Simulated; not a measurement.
## Simulated STM of CN on graphene, other site

Aim: Tersoff-Hamann images and vacuum spectra of CN on graphene, other site.

Method: plane-wave DFT, r2SCAN-D4, built-in PAW, in the first sound run; inputs show where later runs differ.

### 1. Starting point

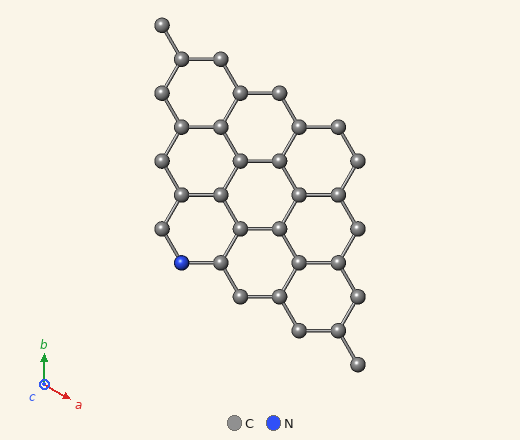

Start, viewed from above; carbon grey, nitrogen blue.

The cell holds 34 atoms: 33 C and 1 N. Its edges and angles: a = 9.868 Å, b = 9.868 Å, c = 21.235 Å, α = 90.0°, β = 90.0°, γ = 120.0°. Vacuum lies along c.

### 2. Relaxation

The structure is relaxed first, because levels and dipoles at a surface follow the positions of the outer atoms.

File input.yaml:

```yaml
crystal:
  lattice:
    - [9.868, 0.0, 0.0]
    - [-4.934, 8.5459386845, 0.0]
    - [0.0, 0.0, 21.234799]
  atoms:
    - { symbol: C, position: [0.08333333, 0.16666667, 0.4002863413] }
    - { symbol: C, position: [0.08333333, 0.41666667, 0.4002863413] }
    - { symbol: C, position: [0.08333333, 0.66666667, 0.4002863413] }
    - { symbol: C, position: [0.08333333, 0.91666667, 0.4002863413] }
    - { symbol: C, position: [0.16666667, 0.08333333, 0.4002863413] }
    - { symbol: C, position: [0.16666667, 0.33333333, 0.4002863413] }
    - { symbol: C, position: [0.16666667, 0.58333333, 0.4002863413] }
    - { symbol: C, position: [0.16666667, 0.83333333, 0.4002863413] }
    - { symbol: C, position: [0.33333333, 0.16666667, 0.4002863413] }
    - { symbol: C, position: [0.33333333, 0.41666667, 0.4002863413] }
    - { symbol: C, position: [0.33333333, 0.66666667, 0.4002863413] }
    - { symbol: C, position: [0.33333333, 0.91666667, 0.4002863413] }
    - { symbol: C, position: [0.41666667, 0.08333333, 0.4002863413] }
    - { symbol: C, position: [0.41666667, 0.33333333, 0.4002863413] }
    - { symbol: C, position: [0.41666667, 0.58333333, 0.4002863413] }
    - { symbol: C, position: [0.41666667, 0.83333333, 0.4002863413] }
    - { symbol: C, position: [0.58333333, 0.16666667, 0.4002863413] }
    - { symbol: C, position: [0.58333333, 0.41666667, 0.4002863413] }
    - { symbol: C, position: [0.58333333, 0.66666667, 0.4002863413] }
    - { symbol: C, position: [0.58333333, 0.91666667, 0.4002863413] }
    - { symbol: C, position: [0.66666667, 0.08333333, 0.4002863413] }
    - { symbol: C, position: [0.66666667, 0.33333333, 0.4002863413] }
    - { symbol: C, position: [0.66666667, 0.58333333, 0.4002863413] }
    - { symbol: C, position: [0.66666667, 0.83333333, 0.4002863413] }
    - { symbol: C, position: [0.83333333, 0.16666667, 0.4002863413] }
    - { symbol: C, position: [0.83333333, 0.41666667, 0.4002863413] }
    - { symbol: C, position: [0.83333333, 0.66666667, 0.4002863413] }
    - { symbol: C, position: [0.83333333, 0.91666667, 0.4002863413] }
    - { symbol: C, position: [0.91666667, 0.08333333, 0.4002863413] }
    - { symbol: C, position: [0.91666667, 0.33333333, 0.4002863413] }
    - { symbol: C, position: [0.91666667, 0.58333333, 0.4002863413] }
    - { symbol: C, position: [0.91666667, 0.83333333, 0.4002863413] }
    - { symbol: C, position: [0.1666666667, 0.0833333333, 0.5462731246], spin: 1.0 }
    - { symbol: "N", position: [0.1666666667, 0.0833333333, 0.5997136587] }
magnetization:
  spin_polarized: true
kpoints:
  mp_grid: { grid: [4, 4, 1] }
hamiltonian:
  xc: r2scan
  dispersion: d4
scf:
  occupations: { method: fermi_dirac, width: 0.1 }
  convergence: { dr2_threshold: 1.0e-08 }
efield:
  axis: 3
  dipole_correction: true
  ramp_position: 0.97
  ramp_width: 0.06
relax:
  f_tol: 0.015
  max_steps: 90
  constraints: [{ sites: [0] }]
output:
  write_potential: true
  write_density: true
  volumetric_format: npy
```

Command:

```console
dft run input.yaml --threads 4 --pin off --max-ram 12288MiB --backend cpu --events-out ev --progress --plain --runs-dir out
```

Numbers of over 12 decimals in the logs are rounded to 6 here.

The program printed:

```text
Warning: crystal.symmetry: narrowed to the stabiliser of the relax constraints — unitary ops 6 → 2; lowered at sites 0, 3, 8 (the operations that carried what is held of a site onto what its image site leaves free; the constrained walk keeps no symmetry that its constraints do not admit)
Engine: dft, aarch64-unknown-linux-gnu
Pseudopotentials: kind: paw
Pseudopotential: C, paw, valence charge 4, recommended cutoff 500 eV (meta_gga), C.paw
Pseudopotential: N, paw, valence charge 5, recommended cutoff 500 eV (meta_gga), N.paw
Functional definition: r2SCAN
  parameter k0 = 0.174
  parameter k1 = 0.065
  parameter a1 = 4.9479
  exchange = r2scan_x(k0 = k0, k1 = k1, a1 = a1)
  correlation = r2scan_c
Crystal: 34 atoms, lattice volume = 1790.759 Å³
Basis set: ecut = 500 eV, 45491 PW (Γ), exchange–correlation on 288×288×640 points (64 copies of the dense FFT grid, shifted against one another)
Bands: 103, of which v1, the nominal top of the filled ones, is band 69 counted from 1 (68 counted from 0)
Symmetry: 2 space group operations
k-points: 7 of 16 (time reversal used)
Non-local potential: C, projectors of the file, l = 0: 2, l = 1: 2, l = 2: 1
Non-local potential: N, projectors of the file, l = 0: 2, l = 1: 2, l = 2: 1
PAW form: soft (Blöchl's): semilocal exchange-correlation on the pseudo side does not see the compensation charge
PAW frozen core: C, regenerated for the run's functional (the file was generated under x = pbe(κ = 0.804, μ = 0.219515), c = pbe(β = 0.066725))
PAW frozen core: N, regenerated for the run's functional (the file was generated under x = pbe(κ = 0.804, μ = 0.219515), c = pbe(β = 0.066725))
PAW one-centre angular grid: C, 302 points (default); XC on 239 of its mesh's 2573 points in the sphere
PAW one-centre angular grid: N, 302 points (default); XC on 160 Gauss nodes
Starting moments: Σ|m| = 1 μB on 1 of 34 sites
Initial wavefunctions: pseudopotential atomic-orbital guess
Functional: x = r2scan, c = r2scan; τ floored in thin density (d = 2e-4 eV/Å³)
SCF iter   1: F=—  HF=-8700.788841 eV  |F-HF|=—  |Δ(HF+E_count)|=         —  Δρ=2.78e-2 (↑2.60e-2 ↓2.78e-2)  dr2=4.63e1  dr2_τ=2.48e0  dr2_m=2.45e-1  M=0.007 μB ∫|m|=0.325 μB  β_m=0.30  ethr=3.10e-3  p=0.000 e·Å  D=1.06e-8 V/Å  ΔV_dip=-0.00 eV  dr2_dipole=7.07e-1  V_vac-E_F(+/−)=9.18/9.18 eV  ⟨swp⟩=9.7  Hψ=8577  notcnv=0  defer=179
efield: sawtooth ramp at fractional position 0.9700 (set: `efield.ramp_position`, or a place that a band, a saddle search or an elastic batch's reference lends), width 0.0600; the density the first Hamiltonian is built on has a dipole p = 0.000 e·Å; the dipole correction subtracts the counter field D = 1.06e-8 V/Å, which shifts the + side's vacuum level by -0.00 eV against the − side's; the planar-averaged density in the ramp window peaks in size at 5.0e-8 e/Å³
preconditioner: auto → Resta (q_TF=auto, 1.778 Å⁻¹)  ε∞=1.4  [insulator: Δε(μ)=0.409 eV  Ē_g=16.644 eV  σ=0.100 eV  W_gap=0.59  n_scr=174 (ndim 8)  ℏωp=10.2 eV  f_vac=0.755  D(μ)=1.94/eV (n_scr^D=2)  ε∞_Penn≈1.4  vacuum switching on, ρ_ref=2.0e-2 e/Å³]
spin=Collinear: Resta preconditioning applied to the charge; magnetization (m = ρ↑ − ρ↓) channel mixes plain (no charge-response kernel on spin).
SCF iter   2: F=—  HF=-8690.841946 eV  |F-HF|=—  |Δ(HF+E_count)|=    9.95e0  Δρ=1.72e-2 (↑1.66e-2 ↓1.72e-2)  dr2=1.75e1  dr2_τ=1.54e-1  dr2_m=1.95e-1  M=0.942 μB ∫|m|=1.045 μB  β_m=1.00  ethr=3.10e-3  p=-0.994 e·Å  D=-1.00e-1 V/Å  ΔV_dip=2.13 eV  dr2_dipole=8.12e-2  V_vac-E_F(+/−)=8.65/6.52 eV  ⟨swp⟩=3.0  Hψ=2794  notcnv=0  defer=366  κ⁻¹=1.0e0(r=1)
SCF iter   3: F=—  HF=-8687.301974 eV  |F-HF|=—  |Δ(HF+E_count)|=    3.54e0  Δρ=1.10e-2 (↑9.64e-3 ↓1.10e-2)  dr2=5.71e0  dr2_τ=4.79e-2  dr2_m=9.22e-2  M=0.368 μB ∫|m|=0.573 μB  β_m=0.30  ethr=3.10e-3  p=-0.613 e·Å  D=-6.20e-2 V/Å  ΔV_dip=1.32 eV  dr2_dipole=1.16e-1  V_vac-E_F(+/−)=7.72/6.40 eV  ⟨swp⟩=4.4  Hψ=3257  notcnv=0  defer=330  κ⁻¹=3.5e-1(r=2)
SCF iter   4: F=—  HF=-8686.261494 eV  |F-HF|=—  |Δ(HF+E_count)|=    1.04e0  Δρ=2.69e-3 (↑2.69e-3 ↓2.63e-3)  dr2=1.74e-1  dr2_τ=1.42e-2  dr2_m=4.45e-3  M=0.669 μB ∫|m|=0.806 μB  β_m=0.30  ethr=3.10e-3  p=-0.984 e·Å  D=-9.95e-2 V/Å  ΔV_dip=2.11 eV  dr2_dipole=5.03e-5  V_vac-E_F(+/−)=7.08/4.97 eV  ⟨swp⟩=4.1  Hψ=2687  notcnv=0  defer=358  κ⁻¹=1.9e-2(r=3)
SCF iter   5: F=—  HF=-8686.347479 eV  |F-HF|=—  |Δ(HF+E_count)|=   8.60e-2  Δρ=2.09e-3 (↑1.68e-3 ↓2.09e-3)  dr2=1.26e-1  dr2_τ=1.51e-3  dr2_m=1.36e-2  M=0.537 μB ∫|m|=0.681 μB  β_m=0.30  ethr=1.27e-4  p=-0.998 e·Å  D=-1.01e-1 V/Å  ΔV_dip=2.14 eV  dr2_dipole=6.73e-3  V_vac-E_F(+/−)=7.09/4.95 eV  ⟨swp⟩=2.1  Hψ=2303  notcnv=0  defer=358  κ⁻¹=5.9e-4(r=4)
SCF iter   6: F=—  HF=-8686.461382 eV  |F-HF|=—  |Δ(HF+E_count)|=   1.14e-1  Δρ=3.05e-3 (↑7.75e-4 ↓3.05e-3)  dr2=6.88e-1  dr2_τ=8.22e-3  dr2_m=2.89e-2  M=0.912 μB ∫|m|=1.012 μB  β_m=1.00  ethr=9.20e-5  p=-1.190 e·Å  D=-1.20e-1 V/Å  ΔV_dip=2.55 eV  dr2_dipole=6.39e-2  V_vac-E_F(+/−)=7.22/4.67 eV  ⟨swp⟩=3.6  Hψ=1846  notcnv=0  defer=352  κ⁻¹=2.7e-4(r=5)
SCF iter   7: F=—  HF=-8686.411943 eV  |F-HF|=—  |Δ(HF+E_count)|=   4.94e-2  Δρ=1.68e-3 (↑1.37e-3 ↓1.68e-3)  dr2=5.03e-1  dr2_τ=3.29e-4  dr2_m=8.80e-4  M=0.911 μB ∫|m|=1.027 μB  β_m=1.00  ethr=9.20e-5  p=-1.098 e·Å  D=-1.11e-1 V/Å  ΔV_dip=2.36 eV  dr2_dipole=4.26e-2  V_vac-E_F(+/−)=7.05/4.69 eV  ⟨swp⟩=2.8  Hψ=2493  notcnv=0  defer=346  κ⁻¹=4.9e-5(r=6)
SCF iter   8: F=—  HF=-8686.384241 eV  |F-HF|=—  |Δ(HF+E_count)|=   2.77e-2  Δρ=1.33e-3 (↑1.33e-3 ↓1.09e-3)  dr2=3.24e-1  dr2_τ=3.88e-4  dr2_m=3.08e-4  M=0.876 μB ∫|m|=1.001 μB  β_m=1.20  ethr=9.20e-5  p=-1.066 e·Å  D=-1.08e-1 V/Å  ΔV_dip=2.29 eV  dr2_dipole=2.98e-2  V_vac-E_F(+/−)=7.02/4.73 eV  ⟨swp⟩=2.0  Hψ=1455  notcnv=0  defer=346
Mixer restart at iter 8: flushing history
spin-set hold released at iteration 8 (site moments contracting): the magnetisation degrees of freedom join the quasi-Newton model from the next iteration; the mixer history was flushed
SCF iter   9: F=—  HF=-8686.476036 eV  |F-HF|=—  |Δ(HF+E_count)|=   9.18e-2  Δρ=5.68e-3 (↑8.71e-4 ↓5.68e-3)  dr2=1.44e0  dr2_τ=2.38e-2  dr2_m=1.58e-1  M=0.243 μB ∫|m|=0.454 μB  β_m=1.20  ethr=9.20e-5  p=-0.867 e·Å  D=-8.76e-2 V/Å  ΔV_dip=1.86 eV  dr2_dipole=1.22e-1  V_vac-E_F(+/−)=7.03/5.17 eV  ⟨swp⟩=3.4  Hψ=2463  notcnv=0  defer=348  κ⁻¹=1.0e0(r=1)
[...]
WARN: The output density's exchange-correlation potential varies sharply where the density is thin. Do not read a vacuum level from v_tot or v_xc, or from such a field of the output density. On a cell that repeats whose density bears no net charge and no dipole along the vacuum's axis use v_es (v_loc + v_h of the components); under efield.dipole_correction with no amplitude use v_es + v_field, which holds any externa [...]
SCF converged after 5 iterations
Stability not checked: this state was not tested for a lower state beside it, because the mixer in use, unlike msr1, does not test its closes by its own steps (another_mixer; see scf.mixing.algorithm and scf.lower_state_search)
an eigenvalue changed by more than its tolerance at an iteration that met the thresholds in force, so the SCF went on 2 times, its first undamped step at iteration 3: the last check found none over its tolerance
Magnetization: 0.5136 μB (68.7568 up, 68.2432 down)
Absolute magnetization: 0.5652 μB (∫|ρ↑−ρ↓|, with the PAW one-centre terms)
Spin contamination: 0.0135 ħ² per cell (⟨S²⟩ above its minimum at these occupations)
Per-site moments (μB) at R_I (Å): [(0.000250414, 0.587289), (-6.0691825590841526e-5, 0.587687), (-0.000125884, 0.587101), (-1.0466531399294254e-5, 0.587128), (0.000311329, 0.587220), (6.610127795321528e-5, 0.587402), (0.00010186, 0.587443), (0.000222371, 0.587101), (-1.046653139930489e-5, 0.587128), (-3.90964913876943e-5, 0.587402), (-8.450248696335881e-5, 0.587443), (0.000190632, 0.587102), (0.000222371, 0.587101),  [...]
Free energy (F): -8686.642029 eV
Harris-Foulkes:  -8686.642029 eV  (|F-HF|=1.02e-9)
Internal energy: -8686.515593 eV  (E = F + TS)
E sigma→0 (E₀):  -8686.578811 eV
Entropy (-TS):   -0.126436 eV (-3.719 meV/atom)
Fermi energy:    -3.986950 eV
Dipole field:    D = -0.087524 V/Å  (p = -0.866164 e·Å, saw-weighted, corrected)
Work function:   Φ+ = 6.8015 eV   Φ− = 4.9430 eV
Levels:          The Fermi level and band energies are counted from a zero that moves with the ramp; work functions are not
--- Per-component energies (eV) ---
  E_band       = -1754.967769
  E_kinetic    = 3099.511706
  E_local      = -59564.390702  (includes V_loc(G=0)·N_el)
  E_nonlocal   = 934.586700
  E_hartree    = 28069.797247
  E_xc         = -1606.256599
  E_vxc        = -2229.830821  (∫ρ·V_xc dr)
  E_paw        = -3455.684966  (= ΣΔE_a)
  E_vpaw       = -239.687555  (= ΣTr[D̂ρ^β])
  E_aug_tail   = 0.000185  (compensation charges beyond the density's cutoff)
  E_vtau       = 128.173514  (kinetic-family band-sum trace: ∫τ·v_τ [+ j·A + Jᵃ·Aᵃ] dr)
  E_efield     = 0.037905  (sawtooth field / dipole correction)
  E_vefield    = -22.928466  (∫n·V_field dr)
  E_ewald      = 23837.989609
  E_disp       = -1.259581  (pairwise vdW)
  E_core_change = -0.847098  (= ΣΔE_core)
  E_smearing   = -0.126436  (= −TS)
  E_closure    = -0.000000  (closes the sum)
  Σ components = -8686.642029   (vs F -8686.642029, Δ=0.00e0)
--- Forces (eV/Å), atoms counted from 1 ---
  atom   1  C     -0.00648467     0.00374393    -0.00335514
  atom   2  C     -0.00336103     0.00224049     0.00056377
  atom   3  C      0.00007396     0.00035113     0.00038039
  atom   4  C      0.00610877    -0.00765458     0.00001817
  atom   5  C     -0.00523413     0.00302193    -0.00122312
  atom   6  C      0.00344554    -0.00911095     0.00097818
  atom   7  C      0.00187340     0.00089337    -0.00046306
  atom   8  C     -0.00127010     0.00442556     0.00055124
  atom   9  C      0.00968345    -0.00146306     0.00001817
  atom  10  C      0.00328508     0.00244819    -0.00039045
  atom  11  C     -0.00145468     0.00313781     0.00009757
  atom  12  C     -0.00154301     0.00089086    -0.00289098
  atom  13  C     -0.00446769    -0.00111284     0.00055124
  atom  14  C     -0.00345888    -0.00273097     0.00076041
  atom  15  C     -0.00157651    -0.00245168     0.00036740
  atom  16  C      0.00105329    -0.00060812    -0.00074902
  atom  17  C     -0.00026711    -0.00023961     0.00038039
  atom  18  C     -0.00016391    -0.00312911    -0.00139315
  atom  19  C     -0.00067586     0.00039021    -0.00048867
  atom  20  C     -0.00344476    -0.00030912     0.00009757
  atom  21  C      0.00016302    -0.00206909    -0.00046306
  atom  22  C     -0.00231834     0.00062454     0.00017419
  atom  23  C      0.00107015    -0.00061785     0.00132535
  atom  24  C      0.00133496     0.00259113     0.00036740
  atom  25  C     -0.00362084     0.00179049     0.00056377
  atom  26  C     -0.00294117     0.00169809     0.00020794
  atom  27  C      0.00262793     0.00170651    -0.00139315
  atom  28  C     -0.00047766    -0.00406906    -0.00039045
  atom  29  C      0.00961308     0.00157155     0.00097818
  atom  30  C      0.00342309    -0.00197632     0.00009231
  atom  31  C     -0.00170003     0.00169547     0.00017419
  atom  32  C      0.00063565     0.00436097     0.00076041
  atom  33  C      0.01221397    -0.00705174    -0.00499505
  atom  34  N     -0.01222868     0.00706023     0.00889829
  max |Σ_I F_I| component: 1.11e-4 eV/Å
--- Band table (eV; the first three rows and the last of 14) ---
  k-point 0 ↑: bands = [... 65 lower, -5.7713, -5.5765, -5.5475, -5.2602, -1.4733, -1.4702, -1.4578, -0.3033, ... 30 higher]
  k-point 1 ↑: bands = [... 65 lower, -5.5835, -5.2757, -5.0470, -5.0099, -1.5436, -1.5398, -1.3022, -1.2965, ... 30 higher]
  k-point 2 ↑: bands = [... 65 lower, -5.5900, -5.2678, -4.3706, -4.3526, -2.2683, -2.2640, -0.9252, -0.8920, ... 30 higher]
  k-point 6 ↓: bands = [... 65 lower, -5.4802, -4.3742, -4.3555, -3.9805, -2.2649, -2.2648, -0.9209, -0.8953, ... 30 higher]
--- Relaxed structure (31 steps of the walk, 28 accepted, 0 SCFs on fresh bases) ---
  F+E_penalty+E_count = -8686.64202926 eV   max|allowed force component| = 1.227e-2 eV/Å
  atoms:
    - { symbol: C, position: [0.083333, 0.166667, 0.4002863413] }
    - { symbol: C, position: [0.083269, 0.416803, 0.400832] }
    - { symbol: C, position: [0.083339, 0.666999, 0.400158] }
    - { symbol: C, position: [0.083321, 0.916797, 0.399344] }
    - { symbol: C, position: [0.166626, 0.083374, 0.399455] }
    - { symbol: C, position: [0.166573, 0.333389, 0.400651] }
    - { symbol: C, position: [0.166571, 0.583519, 0.400609] }
    - { symbol: C, position: [0.166606, 0.833530, 0.399321] }
    - { symbol: C, position: [0.333203, 0.166679, 0.399344] }
    - { symbol: C, position: [0.333202, 0.416706, 0.400625] }
    - { symbol: C, position: [0.333212, 0.666860, 0.400631] }
    - { symbol: C, position: [0.333171, 0.916829, 0.399402] }
    - { symbol: C, position: [0.416470, 0.083394, 0.399321] }
    - { symbol: C, position: [0.416463, 0.333240, 0.400179] }
    - { symbol: C, position: [0.416516, 0.583440, 0.400832] }
    - { symbol: C, position: [0.416437, 0.833563, 0.400231] }
    - { symbol: C, position: [0.583001, 0.166661, 0.400158] }
    - { symbol: C, position: [0.583179, 0.416714, 0.400555] }
    - { symbol: C, position: [0.583217, 0.666783, 0.400848] }
    - { symbol: C, position: [0.583140, 0.916788, 0.400631] }
    - { symbol: C, position: [0.666481, 0.083429, 0.400609] }
    - { symbol: C, position: [0.666489, 0.333376, 0.400546] }
    - { symbol: C, position: [0.666571, 0.583429, 0.400775] }
    - { symbol: C, position: [0.666560, 0.833484, 0.400832] }
    - { symbol: C, position: [0.833197, 0.166731, 0.400832] }
    - { symbol: C, position: [0.833214, 0.416786, 0.400771] }
    - { symbol: C, position: [0.833286, 0.666821, 0.400555] }
    - { symbol: C, position: [0.833294, 0.916798, 0.400625] }
    - { symbol: C, position: [0.916611, 0.083427, 0.400651] }
    - { symbol: C, position: [0.916559, 0.333441, 0.400846] }
    - { symbol: C, position: [0.916624, 0.583511, 0.400546] }
    - { symbol: C, position: [0.916760, 0.833537, 0.400179] }
    - { symbol: C, position: [0.209839, 0.040161, 0.549388] }
    - { symbol: N, position: [0.276146, -0.026146, 0.536030] }
```

Run time: 2 h. Hardware: 4 threads of Arm Neoverse V1, shared host; peak memory 8.5 GiB.

(Part 1 of 3 ends here.)

[Logs are printed without paths, hosts, clocks, repeated set-up lines and the standing remarks that a program may print on its own settings, such as how far it seeks lower states.]

[Hosts, paths, dates, database ids (printed as entryN), source tags and the programs' standing remarks are cut or masked in the printed files.]
